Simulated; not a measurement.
# Simulated STM of V(100)-(2x1)-Bi surface alloy

Wanted: filled- and empty-state images of V(100)-(2x1)-Bi surface alloy.

Calculated with an electronic-structure code; plane-wave DFT, PBEsol, built-in PAW, in the first sound run; inputs show where later runs differ.

### 1. Starting point

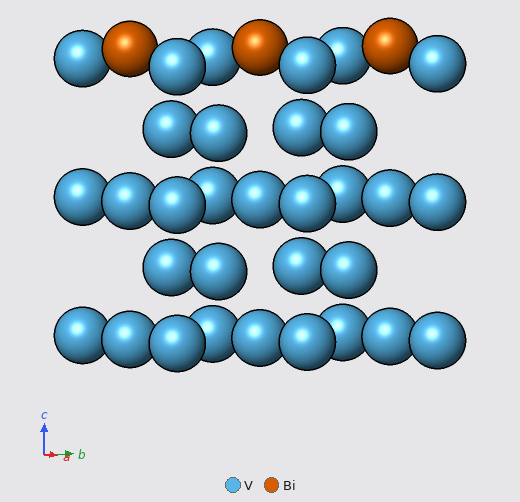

The cell as given, from the side, with the c axis up (vanadium blue, bismuth orange). 1×2×1 cells are drawn. Some periodic images of atoms are drawn too.

The cell holds 10 atoms: 9 V and 1 Bi. Cell: a = 6.040 Å, b = 3.020 Å, c = 23.340 Å, α = 90.0°, β = 90.0°, γ = 90.0°. Vacuum lies along c.

### 2. Relaxing the slab

The structure is relaxed first, because levels and dipoles at a surface follow the positions of the outer atoms.

input.yaml

```yaml
crystal:
  lattice:
    - [6.04, 0.0, 0.0]
    - [0.0, 3.02, 0.0]
    - [0.0, 0.0, 23.34]
  atoms:
    - { symbol: V, position: [0.0, 0.0, 0.3641816624] }
    - { symbol: V, position: [0.5, 0.0, 0.3641816624] }
    - { symbol: V, position: [0.25, 0.5, 0.4288774636] }
    - { symbol: V, position: [0.75, 0.5, 0.4288774636] }
    - { symbol: V, position: [0.0, 0.0, 0.4935732648] }
    - { symbol: V, position: [0.5, 0.0, 0.4935732648] }
    - { symbol: V, position: [0.25, 0.5, 0.558269066] }
    - { symbol: V, position: [0.75, 0.5, 0.558269066] }
    - { symbol: V, position: [0.0, 0.0, 0.6229648672] }
    - { symbol: Bi, position: [0.5, 0.0, 0.6358183376] }
kpoints:
  mp_grid: { grid: [5, 9, 1] }
hamiltonian:
  xc: pbesol
scf:
  occupations: { method: fermi_dirac, width: 0.1 }
  convergence: { dr2_threshold: 1.0e-08 }
efield:
  axis: 3
  dipole_correction: true
  ramp_position: 0.97
  ramp_width: 0.06
relax:
  f_tol: 0.015
  max_steps: 90
  constraints: [{ sites: [0, 1, 2, 3] }]
output:
  write_potential: true
  write_density: true
  volumetric_format: npy
```

On the command line:

```bash
$ dft run input.yaml --threads 4 --pin off --max-ram 6144MiB --backend cpu --events-out ev --progress --plain --runs-dir out
```

Numbers of over 12 decimals in the logs are rounded to 6 here.

Output:

```text
Engine: dft, x86_64-unknown-linux-gnu
Pseudopotentials: kind: paw
Pseudopotential: V, paw, valence charge 13, recommended cutoff 420 eV (normal), V.paw
Pseudopotential: Bi, paw, valence charge 15, recommended cutoff 420 eV (normal), Bi.paw
Functional definition: PBEsol
  exchange = pbesol_x
  correlation = pbesol_c
Crystal: 10 atoms, lattice volume = 425.740 Å³
Basis set: ecut = 420 eV, 8285 PW (Γ), exchange–correlation on 90×48×320 points (8 copies of the dense FFT grid, shifted against one another)
Bands: 80, of which v1, the nominal top of the filled ones, is band 66 counted from 1 (65 counted from 0)
Symmetry: 4 space group operations
Space group: Pmm2 (ITA 25), of the structure as read, at distance tolerance 7.5e-5 Å
k-points: 15 of 45
Non-local potential: V, projectors of the file, l = 0: 3, l = 1: 2, l = 2: 3, l = 3: 1
Non-local potential: Bi, projectors of the file, l = 0: 2, l = 1: 2, l = 2: 2, l = 3: 2
PAW form: soft (Blöchl's): semilocal exchange-correlation on the pseudo side does not see the compensation charge
PAW frozen core: V, regenerated for the run's functional, and the local potential with it (the file was generated under x = pbe(κ = 0.804, μ = 0.219515), c = pbe(β = 0.066725))
PAW frozen core: Bi, regenerated for the run's functional, and the local potential with it (the file was generated under x = pbe(κ = 0.804, μ = 0.219515), c = pbe(β = 0.066725))
PAW one-centre angular grid: V, 590 points (default); XC on 64 Gauss nodes
PAW one-centre angular grid: Bi, 590 points (default); XC on 64 Gauss nodes
Initial density: superposition of atomic densities (neutral atoms: chi_scale 0, normalization atom), corrected by the library's trained network
Initial wavefunctions: pseudopotential atomic-orbital guess
Functional: x = pbesol(κ = 0.804, μ = 0.123457), c = pbesol(β = 0.046)
SCF iter   1: F=—  HF=-38204.357759 eV  |F-HF|=—  |Δ(HF+E_count)|=         —  Δρ=9.12e-3  dr2=1.09e0  ethr=1.77e-3  p=0.006 e·Å  D=2.66e-3 V/Å  ΔV_dip=-0.06 eV  dr2_dipole=1.98e-1  V_vac-E_F(+/−)=3.83/3.89 eV  ⟨swp⟩=9.3  Hψ=5482  notcnv=0
efield: sawtooth ramp at fractional position 0.9700 (set: `efield.ramp_position`, or a place that a band, a saddle search or an elastic batch's reference lends), width 0.0600; the density the first Hamiltonian is built on has a dipole p = 0.006 e·Å; the dipole correction subtracts the counter field D = 2.66e-3 V/Å, which shifts the + side's vacuum level by -0.06 eV against the − side's; the planar-averaged density in the ramp window peaks in size at 3.7e-5 e/Å³
preconditioner: auto → LDOS  [metal: Δε(μ)=0.011 eV  Ē_g=3.113 eV  σ=0.100 eV  W_gap=0.03  n_scr=74 (ndim 8)  ℏωp=12.7 eV  f_vac=0.577  D(μ)=13.98/eV (n_scr^D=108)  β→1.0]
SCF iter   2: F=—  HF=-38204.349553 eV  |F-HF|=—  |Δ(HF+E_count)|=   8.21e-3  Δρ=7.14e-3  dr2=2.73e-1  ethr=8.24e-4  p=0.021 e·Å  D=9.05e-3 V/Å  ΔV_dip=-0.21 eV  dr2_dipole=1.54e-5  V_vac-E_F(+/−)=3.64/3.85 eV  ⟨swp⟩=2.5  Hψ=2082  notcnv=0
SCF iter   3: F=—  HF=-38204.302035 eV  |F-HF|=—  |Δ(HF+E_count)|=   4.75e-2  Δρ=2.10e-3  dr2=3.06e-2  ethr=2.07e-4  p=0.021 e·Å  D=8.75e-3 V/Å  ΔV_dip=-0.20 eV  dr2_dipole=7.76e-3  V_vac-E_F(+/−)=3.66/3.86 eV  ⟨swp⟩=2.9  Hψ=2243  notcnv=0
SCF iter   4: F=—  HF=-38204.298919 eV  |F-HF|=—  |Δ(HF+E_count)|=   3.12e-3  Δρ=3.33e-4  dr2=1.45e-3  ethr=2.32e-5  p=0.024 e·Å  D=1.02e-2 V/Å  ΔV_dip=-0.24 eV  dr2_dipole=4.92e-4  V_vac-E_F(+/−)=3.64/3.87 eV  ⟨swp⟩=2.6  Hψ=1887  notcnv=0
SCF iter   5: F=—  HF=-38204.299074 eV  |F-HF|=—  |Δ(HF+E_count)|=   1.55e-4  Δρ=1.36e-4  dr2=2.26e-4  ethr=1.10e-6  p=0.026 e·Å  D=1.12e-2 V/Å  ΔV_dip=-0.26 eV  dr2_dipole=5.30e-5  V_vac-E_F(+/−)=3.63/3.89 eV  ⟨swp⟩=2.1  Hψ=1593  notcnv=0
SCF iter   6: F=—  HF=-38204.299118 eV  |F-HF|=—  |Δ(HF+E_count)|=   4.38e-5  Δρ=1.05e-4  dr2=8.74e-5  ethr=1.71e-7  p=0.028 e·Å  D=1.19e-2 V/Å  ΔV_dip=-0.28 eV  dr2_dipole=2.78e-6  V_vac-E_F(+/−)=3.62/3.90 eV  ⟨swp⟩=2.2  Hψ=1632  notcnv=0
SCF iter   7: F=—  HF=-38204.299123 eV  |F-HF|=—  |Δ(HF+E_count)|=   5.31e-6  Δρ=4.22e-5  dr2=1.33e-5  ethr=6.62e-8  p=0.029 e·Å  D=1.24e-2 V/Å  ΔV_dip=-0.29 eV  dr2_dipole=1.32e-6  V_vac-E_F(+/−)=3.62/3.91 eV  ⟨swp⟩=2.1  Hψ=1532  notcnv=0
SCF iter   8: F=—  HF=-38204.299128 eV  |F-HF|=—  |Δ(HF+E_count)|=   5.28e-6  Δρ=1.25e-5  dr2=9.15e-7  ethr=1.00e-8  p=0.030 e·Å  D=1.27e-2 V/Å  ΔV_dip=-0.30 eV  dr2_dipole=7.25e-9  V_vac-E_F(+/−)=3.62/3.92 eV  ⟨swp⟩=2.7  Hψ=1716  notcnv=0
SCF iter   9: F=—  HF=-38204.299113 eV  |F-HF|=—  |Δ(HF+E_count)|=   1.57e-5  Δρ=5.59e-6  dr2=2.25e-7  ethr=6.93e-10  p=0.030 e·Å  D=1.27e-2 V/Å  ΔV_dip=-0.30 eV  dr2_dipole=4.85e-9  V_vac-E_F(+/−)=3.62/3.92 eV  ⟨swp⟩=3.0  Hψ=1857  notcnv=0
SCF iter  10: F=—  HF=-38204.299113 eV  |F-HF|=—  |Δ(HF+E_count)|=   2.10e-7  Δρ=2.06e-6  dr2=2.53e-8  ethr=1.70e-10  p=0.030 e·Å  D=1.27e-2 V/Å  ΔV_dip=-0.30 eV  dr2_dipole=4.03e-10  V_vac-E_F(+/−)=3.62/3.92 eV  ⟨swp⟩=2.4  Hψ=1645  notcnv=0
SCF iter  11: F=-38204.299113 eV  HF=-38204.299113 eV  |F-HF|=9.92e-9  |Δ(HF+E_count)|=   2.05e-8  Δρ=5.67e-7  dr2=2.52e-9  ethr=7.58e-12  p=0.030 e·Å  D=1.28e-2 V/Å  ΔV_dip=-0.30 eV  dr2_dipole=1.24e-10  V_vac-E_F(+/−)=3.62/3.92 eV  ⟨swp⟩=11.0  Hψ=8916  notcnv=0
SCF 1 converged in 11 iterations: F = -38204.299113 eV  dr2 = 2.52e-9
  greatest PAW one-centre occupation: 1.000 electrons in one spin orbital (limit 2), on the V atom at site 4 (counted from 0), in its partial waves of l = 0
relax step   1: F+E_penalty+E_count = -38204.29911284 eV  Δ(F+E_penalty+E_count) = +0.000e0 eV  max|allowed force component| = 1.950e0 eV/Å  Δτ_max = 0.0000 Å  (11 SCF iters, accepted)
Initial density: handed on by an earlier stage of this run
Initial wavefunctions: those handed on with the density
iter 1 solved again at ethr=1.88e-3 eV; its pass at ethr=3.10e-3 eV (dr2=2.48e0 eV) is discarded
SCF iter   1: F=—  HF=-38204.944830 eV  |F-HF|=—  |Δ(HF+E_count)|=         —  Δρ=1.34e-2  dr2=2.50e0  ethr=1.88e-3  p=0.030 e·Å  D=1.28e-2 V/Å  ΔV_dip=-0.30 eV  dr2_dipole=7.08e-2  V_vac-E_F(+/−)=3.65/3.95 eV  ⟨swp⟩=1.1  Hψ=4228  notcnv=0
efield: sawtooth ramp at fractional position 0.9700 (set: `efield.ramp_position`, or a place that a band, a saddle search or an elastic batch's reference lends), width 0.0600; the density the first Hamiltonian is built on has a dipole p = 0.030 e·Å; the dipole correction subtracts the counter field D = 1.28e-2 V/Å, which shifts the + side's vacuum level by -0.30 eV against the − side's; the planar-averaged density in the ramp window peaks in size at 5.0e-6 e/Å³
[...]
SCF iter  11: F=-38204.914171 eV  HF=-38204.914171 eV  |F-HF|=5.78e-9  |Δ(HF+E_count)|=   2.21e-8  Δρ=6.45e-7  dr2=4.13e-9  ethr=7.58e-12  p=0.023 e·Å  D=9.68e-3 V/Å  ΔV_dip=-0.23 eV  dr2_dipole=1.35e-9  V_vac-E_F(+/−)=3.68/3.90 eV  ⟨swp⟩=10.3  Hψ=8247  notcnv=0
SCF 3 converged in 11 iterations: F = -38204.914171 eV  dr2 = 4.13e-9
relax step   3: F+E_penalty+E_count = -38204.91417111 eV  Δ(F+E_penalty+E_count) = -1.557e-1 eV  max|allowed force component| = 3.128e-1 eV/Å  Δτ_max = 0.1948 Å  (11 SCF iters, accepted)
[...]
relax step   4: F+E_penalty+E_count = -38204.92762855 eV  Δ(F+E_penalty+E_count) = -1.346e-2 eV  max|allowed force component| = 7.283e-2 eV/Å  Δτ_max = 0.0748 Å  (10 SCF iters, accepted)
[...]
relax step   5: F+E_penalty+E_count = -38204.92747171 eV  Δ(F+E_penalty+E_count) = +1.568e-4 eV  max|allowed force component| = 9.790e-2 eV/Å  Δτ_max = 0.0226 Å  (9 SCF iters, rejected (line search))
SCF iter   1: F=—  HF=-38204.930315 eV  |F-HF|=—  |Δ(HF+E_count)|=         —  Δρ=1.79e-3  dr2=4.52e-2  ethr=3.69e-4  p=0.022 e·Å  D=9.18e-3 V/Å  ΔV_dip=-0.21 eV  dr2_dipole=1.34e-3  V_vac-E_F(+/−)=3.68/3.90 eV  ⟨swp⟩=2.0  Hψ=1640  notcnv=0
efield: sawtooth ramp at fractional position 0.9700 (set: `efield.ramp_position`, or a place that a band, a saddle search or an elastic batch's reference lends), width 0.0600; the density the first Hamiltonian is built on has a dipole p = 0.022 e·Å; the dipole correction subtracts the counter field D = 9.18e-3 V/Å, which shifts the + side's vacuum level by -0.21 eV against the − side's; the planar-averaged density in the ramp window peaks in size at 2.3e-6 e/Å³
preconditioner: auto → LDOS  [metal: Δε(μ)=0.008 eV  Ē_g=3.221 eV  σ=0.100 eV  W_gap=0.02  n_scr=74 (ndim 8)  ℏωp=12.7 eV  f_vac=0.585  D(μ)=12.08/eV (n_scr^D=74)  β→1.0]
SCF iter   2: F=—  HF=-38204.929065 eV  |F-HF|=—  |Δ(HF+E_count)|=   1.25e-3  Δρ=1.29e-3  dr2=1.51e-2  ethr=3.42e-5  p=0.020 e·Å  D=8.58e-3 V/Å  ΔV_dip=-0.20 eV  dr2_dipole=4.80e-4  V_vac-E_F(+/−)=3.70/3.90 eV  ⟨swp⟩=1.5  Hψ=1395  notcnv=0
SCF iter   3: F=—  HF=-38204.928602 eV  |F-HF|=—  |Δ(HF+E_count)|=   4.63e-4  Δρ=3.14e-4  dr2=8.40e-4  ethr=1.14e-5  p=0.021 e·Å  D=9.11e-3 V/Å  ΔV_dip=-0.21 eV  dr2_dipole=1.04e-8  V_vac-E_F(+/−)=3.69/3.90 eV  ⟨swp⟩=2.0  Hψ=1444  notcnv=0
SCF iter   4: F=—  HF=-38204.928552 eV  |F-HF|=—  |Δ(HF+E_count)|=   4.98e-5  Δρ=8.65e-5  dr2=5.50e-5  ethr=6.37e-7  p=0.021 e·Å  D=9.10e-3 V/Å  ΔV_dip=-0.21 eV  dr2_dipole=4.74e-6  V_vac-E_F(+/−)=3.69/3.90 eV  ⟨swp⟩=2.2  Hψ=1609  notcnv=0
SCF iter   5: F=—  HF=-38204.928531 eV  |F-HF|=—  |Δ(HF+E_count)|=   2.16e-5  Δρ=1.80e-5  dr2=2.31e-6  ethr=4.17e-8  p=0.021 e·Å  D=9.11e-3 V/Å  ΔV_dip=-0.21 eV  dr2_dipole=2.40e-7  V_vac-E_F(+/−)=3.69/3.90 eV  ⟨swp⟩=2.4  Hψ=1625  notcnv=0
SCF iter   6: F=—  HF=-38204.928498 eV  |F-HF|=—  |Δ(HF+E_count)|=   3.28e-5  Δρ=3.82e-6  dr2=1.09e-7  ethr=1.75e-9  p=0.021 e·Å  D=9.12e-3 V/Å  ΔV_dip=-0.21 eV  dr2_dipole=3.57e-9  V_vac-E_F(+/−)=3.69/3.90 eV  ⟨swp⟩=3.0  Hψ=1910  notcnv=0
SCF iter   7: F=—  HF=-38204.928498 eV  |F-HF|=—  |Δ(HF+E_count)|=   2.69e-7  Δρ=2.38e-6  dr2=3.99e-8  ethr=7.58e-12  p=0.021 e·Å  D=9.12e-3 V/Å  ΔV_dip=-0.21 eV  dr2_dipole=5.81e-10  V_vac-E_F(+/−)=3.69/3.90 eV  ⟨swp⟩=11.8  Hψ=9998  notcnv=0
SCF iter   8: F=-38204.928498 eV  HF=-38204.928498 eV  |F-HF|=3.73e-9  |Δ(HF+E_count)|=   5.48e-8  Δρ=8.63e-7  dr2=4.93e-9  ethr=7.58e-12  p=0.021 e·Å  D=9.12e-3 V/Å  ΔV_dip=-0.21 eV  dr2_dipole=3.76e-10  V_vac-E_F(+/−)=3.69/3.90 eV  ⟨swp⟩=8.7  Hψ=8500  notcnv=0
SCF 6 converged in 8 iterations: F = -38204.928498 eV  dr2 = 4.93e-9
relax step   6: F+E_penalty+E_count = -38204.92849816 eV  Δ(F+E_penalty+E_count) = -8.696e-4 eV  max|allowed force component| = 5.082e-3 eV/Å  Δτ_max = 0.0110 Å  (8 SCF iters, accepted)
NSCF: frozen V_eff on 15 k-points
the band table was solved once a step of the walk had ended and its energy, with any forces and stress, was formed, with the checks that follow a solve (5580 applications of the Hamiltonian). They found nothing against the state; the energy, forces and stress were not computed again (output.eigenvalues in the input reference)
WARN: The input density's exchange-correlation potential varies sharply where the density is thin. Do not read a vacuum level from v_tot or v_xc, or from such a field of the output density. On a cell that repeats whose density bears no net charge and no dipole along the vacuum's axis use v_es (v_loc + v_h of the components); under efield.dipole_correction with no amplitude use v_es + v_field, which holds any external [...]
SCF converged after 8 iterations
Free energy (F): -38204.928498 eV
Harris-Foulkes:  -38204.928498 eV  (|F-HF|=3.73e-9)
Internal energy: -38204.516500 eV  (E = F + TS)
E sigma→0 (E₀):  -38204.722499 eV
Entropy (-TS):   -0.411998 eV (-41.200 meV/atom)
Fermi energy:    3.257006 eV
Dipole field:    D = 0.009098 V/Å  (p = 0.021406 e·Å, saw-weighted, corrected)
Work function:   Φ+ = 3.6859 eV   Φ− = 3.8982 eV
Levels:          The Fermi level and band energies are counted from a zero that moves with the ramp; work functions are not
--- Per-component energies (eV) ---
  E_band       = -3076.471128
  E_kinetic    = 3323.815933
  E_local      = -165810.185896  (includes V_loc(G=0)·N_el)
  E_nonlocal   = 174.187645
  E_hartree    = 81462.169691
  E_xc         = -1309.029919
  E_vxc        = -1619.255415  (∫ρ·V_xc dr)
  E_paw        = -20291.319822  (= ΣΔE_a)
  E_vpaw       = -2069.569750  (= ΣTr[D̂ρ^β])
  E_aug_tail   = 0.001857  (compensation charges beyond the density's cutoff)
  E_efield     = 0.000097  (sawtooth field / dipole correction)
  E_vefield    = 0.208499  (∫n·V_field dr)
  E_ewald      = 64244.407049
  E_core_change = 1.436864  (= ΣΔE_core)
  E_smearing   = -0.411998  (= −TS)
  E_closure    = 0.000000  (closes the sum)
  Σ components = -38204.928498   (vs F -38204.928498, Δ=0.00e0)
--- Forces (eV/Å), atoms counted from 1 ---
  atom   1  V      0.00000000     0.00000000     1.30134229
  atom   2  V      0.00000000     0.00000000     1.42247968
  atom   3  V      0.26048826     0.00000000    -1.36732594
  atom   4  V     -0.26048826     0.00000000    -1.36732594
  atom   5  V      0.00000000     0.00000000    -0.00059348
  atom   6  V      0.00000000     0.00000000     0.00508161
  atom   7  V      0.00178269     0.00000000     0.00104116
  atom   8  V     -0.00178269     0.00000000     0.00104116
  atom   9  V      0.00000000     0.00000000     0.00088936
  atom  10  Bi     0.00000000     0.00000000     0.00340327
  max |Σ_I F_I| component: 3.32e-5 eV/Å
--- Band table (eV; the first three rows and the last of 15) ---
  k-point 0: bands = [... 62 lower, 3.2668, 3.3291, 3.5008, 3.5106, 3.5229, 3.5629, 3.6252, 3.7321, ... 10 higher]
  k-point 1: bands = [... 62 lower, 3.1369, 3.1512, 3.3293, 3.4626, 3.5736, 3.6443, 3.6693, 3.7190, ... 10 higher]
  k-point 2: bands = [... 62 lower, 2.7839, 2.8835, 2.9814, 3.1546, 3.3565, 3.5327, 3.5714, 3.7808, ... 10 higher]
  k-point 14: bands = [... 62 lower, 2.5189, 2.5597, 2.7905, 2.8659, 3.0385, 3.4738, 3.5717, 3.7540, ... 10 higher]
--- Relaxed structure (6 steps of the walk, 5 accepted, 0 SCFs on fresh bases) ---
  F+E_penalty+E_count = -38204.92849816 eV   max|allowed force component| = 5.082e-3 eV/Å
  atoms:
    - { symbol: V, position: [0.0, 0.0, 0.3641816624] }
    - { symbol: V, position: [0.5, 0.0, 0.3641816624] }
    - { symbol: V, position: [0.25, 0.5, 0.4288774636] }
    - { symbol: V, position: [0.750000, 0.5, 0.4288774636] }
    - { symbol: V, position: [0.0, 0.0, 0.486137] }
    - { symbol: V, position: [0.5, 0.0, 0.490300] }
    - { symbol: V, position: [0.236685, 0.5, 0.551968] }
    - { symbol: V, position: [0.763315, 0.5, 0.551968] }
    - { symbol: V, position: [0.0, 0.0, 0.604043] }
    - { symbol: Bi, position: [0.5, 0.0, 0.633476] }
```

It took 69 s on 4 threads of Intel Xeon Platinum 8375C at 2.90GHz (Ice Lake), shared host; peak memory 1.3 GiB; 4.4 min of CPU time.

This run has no spin polarisation, although V can carry a moment.

The steps of the relaxation:

```
step  energy less that of the first step (eV)  largest force component (eV/Å)
   1                                   0.0000                          1.9498
   2                                  -0.4594                          1.1717
   3                                  -0.6151                          0.3128
   4                                  -0.6285                          0.0728
   5                                  -0.6284                          0.0979
   6                                  -0.6294                          0.0051
```

Relaxation step 5 was tried and not accepted.

The run keeps the 4 symmetry operations that it works with, so distortions that break them were not tested.

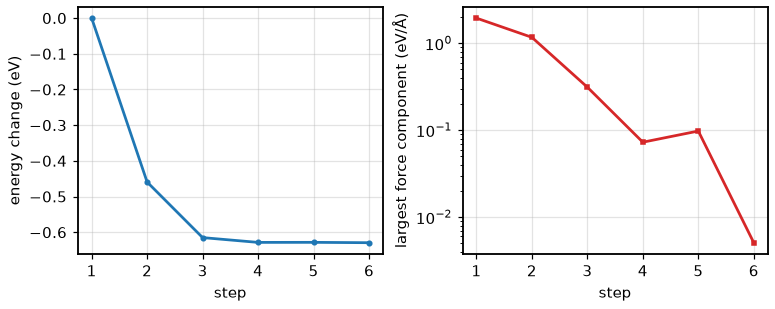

Energy and largest force along the relaxation.

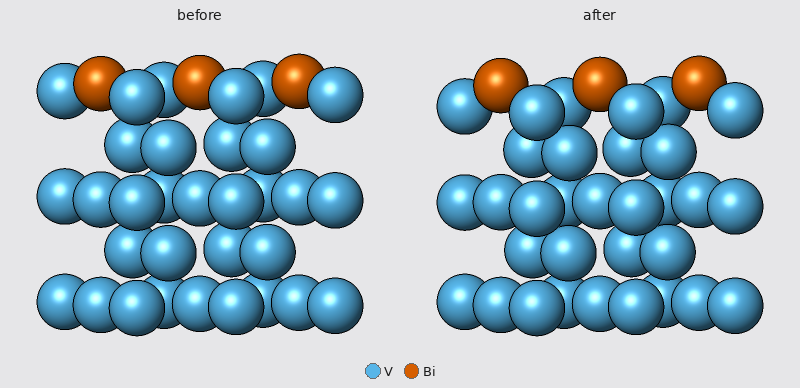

Before and after, at one scale.

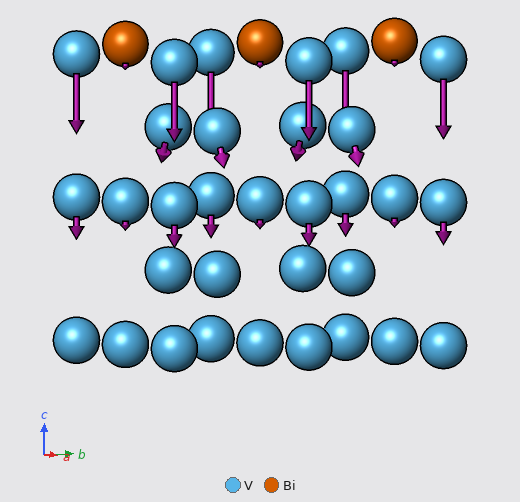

Displacements in the relaxation, exaggerated; the longest in the cell stands for 0.44 Å. 1×2×1 cells are drawn. Some periodic images of atoms are drawn too.

The atoms that moved most (Å):

```
atom      dx     dy      dz  length
  V9   0.000  0.000  -0.442   0.442
  V5   0.000  0.000  -0.174   0.174
  V7  -0.080  0.000  -0.147   0.168
  V8   0.080  0.000  -0.147   0.168
  V6   0.000  0.000  -0.076   0.076
Bi10   0.000  0.000  -0.055   0.055
```

Numbers from this step:

```
energy at zero smearing        : -38204.7225 eV
work function, upper face      : 3.686 eV
work function, lower face      : 3.898 eV
dipole along the normal        : 0.02141 e·Å
step between the vacuum levels : -0.2124 eV
```

The relaxation took 6 steps and lowered the energy by 0.63 eV; the largest force on the free atoms ends at 0.0051 eV/Å.

The work function of the upper face is 3.69 eV.

[end of part 1 of 3]

[Logs are printed without paths, hosts, clocks, repeated set-up lines and the standing remarks that a program may print on its own settings, such as how far it seeks lower states.]

[Hosts, paths, dates, database ids (printed as entryN), source tags and the programs' standing remarks are cut or masked in the printed files.]
